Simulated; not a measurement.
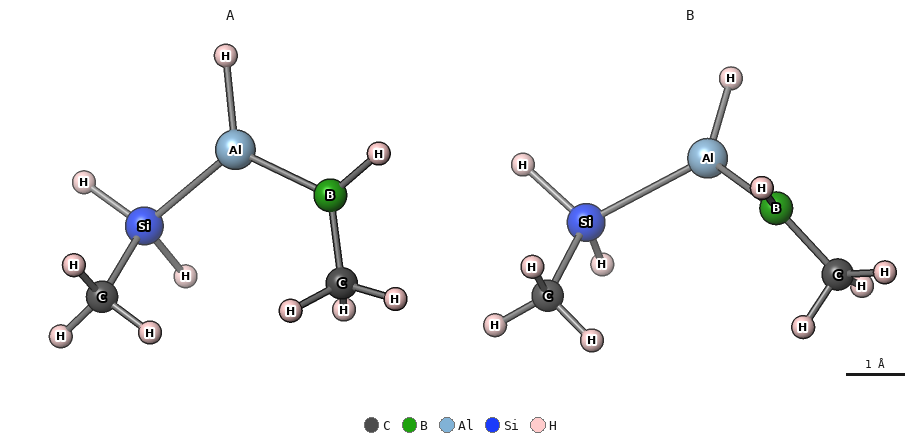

Two geometries of C₂H₁₀AlBSi (coarse preliminary run), drawn at one scale. One is the start of a relaxation, the other its converged end. A ball-and-stick model, seen at a tilt.

Theory: RKS PBE-D4/def2-SVP. Set-up: force threshold 0.03 eV/Å; at most 200 steps.

Question: Which of the two is the end point?

Answer: Structure B is the relaxed one. The start comes from a force field. The energy falls by 0.697 eV in 21 accepted moves (22 points after the start). Largest force component: 2.7 eV/Å at the start, 0.025 eV/Å at the end. The line search rejected the trial step at point 14 of the run, counted from 0. The forces were under the threshold at step 20 (counted from 0), but the run went on from there. The largest move after the best rigid fit is that of an H atom, 1.70 Å. By element the largest moves are H 1.70 Å, C 0.65 Å, B 0.41 Å, Al 0.41 Å, Si 0.32 Å. Near-neighbour distances that change, for instance: Al–Si 2.294 → 2.478 Å, H–Si 1.423 → 1.513 Å, Al–B 2.059 → 2.123 Å, C–H 1.163 → 1.121 Å. Bond angles that change, for instance: C–B–Al 119.0° → 127.7°, B–C–H 108.0° → 102.1°, H–Si–H 110.4° → 105.5°. Among other motions, groups turn about Al–B by about 85°, Al–Si by about 40°, B–C by about 35°. The run took 40 s on 4 threads of Arm Neoverse V1 (shared host).
